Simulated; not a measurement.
**CH₃AlS···SiH₄: density, localisation and related maps**

Input file:

```
crystal:
  periodic: [false, false, false]
  atoms:
    - {symbol: Al, position_ang: [-1.001212, -0.572594, -1.369694]}
    - {symbol: Si, position_ang: [0.319682, -0.345472, 1.876081]}
    - {symbol: S, position_ang: [-2.398049, -2.005175, -1.557882]}
    - {symbol: H, position_ang: [-0.566543, -0.888265, 0.787994]}
    - {symbol: C, position_ang: [0.278740, 0.870819, -1.556013]}
    - {symbol: H, position_ang: [1.729910, -0.524223, 1.455521]}
    - {symbol: H, position_ang: [0.026844, -1.107962, 3.110889]}
    - {symbol: H, position_ang: [0.011938, 1.094464, 2.047541]}
    - {symbol: H, position_ang: [0.030658, 1.704265, -0.894007]}
    - {symbol: H, position_ang: [0.278045, 1.240813, -2.584197]}
    - {symbol: H, position_ang: [1.290188, 0.533331, -1.316235]}
basis:
  gaussian: {orbitals: def2-TZVPP}
hamiltonian: {xc: pbe0, dispersion: d4}
output: {orbitals: {seedname: orbitals}}
```

Run with:

```sh
dft run in.yaml --threads 4 --pin off --events-out ev --progress --plain --max-ram 9574MiB
```

The product side of a reaction path; geometry: PBE0-D4/def2-TZVP.

Method: RKS PBE0-D4/def2-TZVPP.

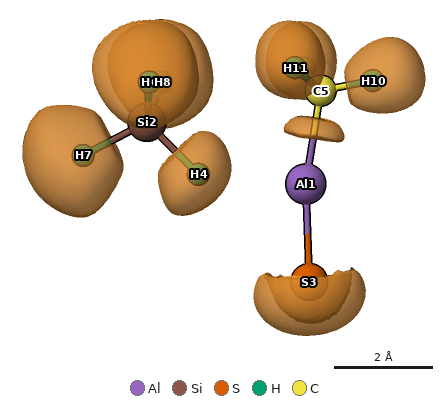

Figure 1. Isosurface of the electron localisation function at 0.85 (orange), seen at an oblique angle. Core shells and regions of very low density are left out.

Question: Identify the bonds, lone pairs and shells in this picture.

Answer: The surface consists of one region between bonded Al–C atoms (shared pairs), seven regions around hydrogen nuclei and one ring or bowl of non-bonding electrons around S. Along the contacts the grid gives the following. Al1···H4 (2.22 Å): the ELF climbs to about 1 towards the hydrogen. C–Al (1.94 Å): the ELF peaks at about 0.95 between the atoms; a polar covalent bond.

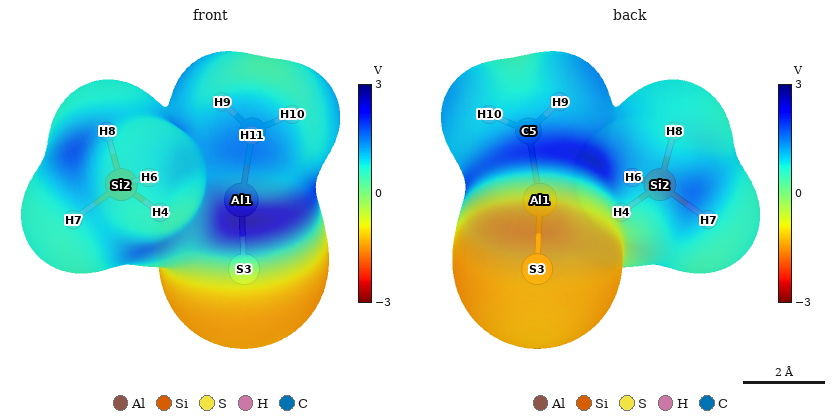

Figure 2. The molecular electrostatic potential painted on the density surface at 0.002 e/bohr³, seen from the front and from behind; the colour scale runs from red (negative) to blue (positive).

Question: Which sites attract a positive test charge, and which a negative one?

Answer: A positive charge is drawn to the negative regions and a negative charge to the positive ones. The most negative region (about −1.5 V) lies over S3, the most positive (about +2.5 V) over Al1.

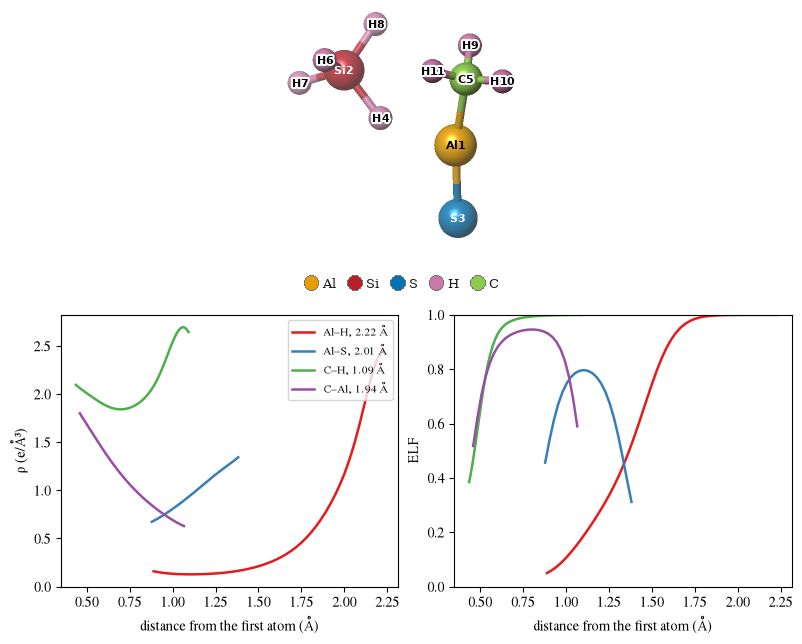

Figure 3. Electron density and ELF along straight lines between neighbouring atoms. The curves leave out the atomic cores. The structure is drawn too.

Question: What can be read from the curves?

Answer: Al1···H4 (2.22 Å): the density falls to about 0.13 e/Å³ on the way; the ELF climbs to about 1 towards the hydrogen.
Al–S (2.01 Å): the density is about 0.81 e/Å³ at the midpoint; the ELF peaks at about 0.80 in the valence shell of S, 0.9 Å from its nucleus, and is about 0.75 at the midpoint.
C–H (1.09 Å): ρ is about 2 e/Å³ halfway; the ELF climbs to about 1 towards the hydrogen; an ordinary covalent bond to hydrogen.
C–Al (1.94 Å): ρ at the midpoint is about 0.73 e/Å³; the ELF peaks at about 0.95 between the atoms; a polar covalent bond.

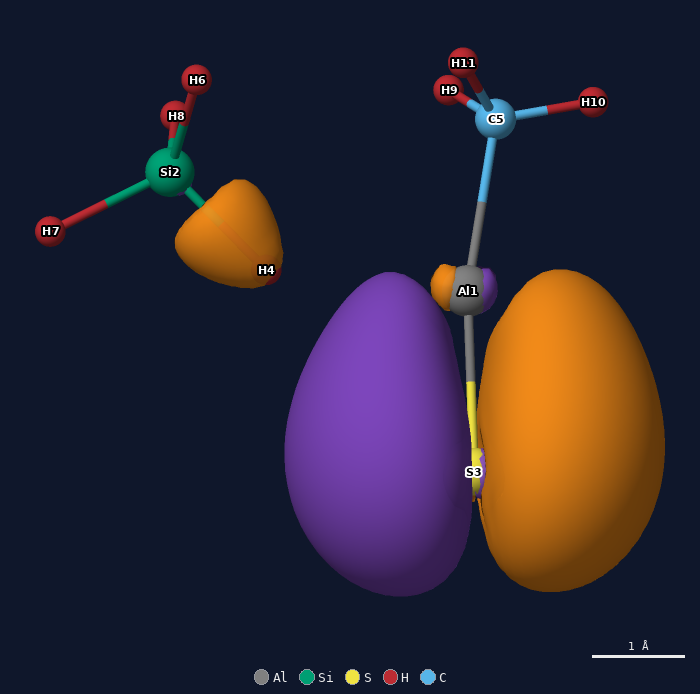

Figure 4. One frontier orbital at ±0.08 Å⁻³ᐟ² (orange and purple are the two phases), seen at a tilt.

Question: Which orbital is it: HOMO or LUMO?

Answer: The HOMO, at −6.45 eV. Its weight (Hirshfeld) is mainly on S3 (about 80 %) and Al1 (about 15 %); largely a lone pair of S3.

Cost: the PBE0-D4/def2-TZVPP run behind this (11 atoms in its input) took 3.3 s of wall time on 4 threads of Arm Neoverse V1. The host was shared with other jobs. The program was a development build.
